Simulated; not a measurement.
# Emission and its phonon sideband

A model of a colour centre with displaced harmonic modes; the modes are chosen for illustration and stand for no material. The left panel shows one vibration and how strongly an electronic transition excites it, the right one the spectrum that follows at 4 K. The transition without any vibration lies at 5.324 eV (dashed).

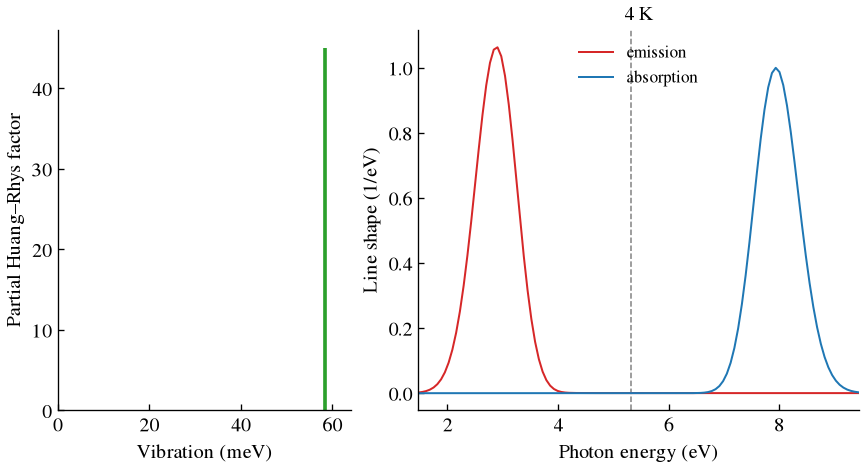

The Huang–Rhys factor is 45.00, the mean number of quanta that the transition leaves behind at low temperature, and the relaxation energy 2.63 eV. At absolute zero the zero-phonon line has a share exp(−45.00) = 2.9 × 10⁻²⁰ of the line shape, before the factor of the photon energy that emission and absorption add, so the spectrum is all sideband. Emission peaks at 2.906 eV and absorption at 7.938 eV, on either side of the zero-phonon line.

Values given without a source come from calculations.

Run time: 0.33 s on 1 thread of Arm Neoverse N1, shared host (sum-sidebands (post-processing)).
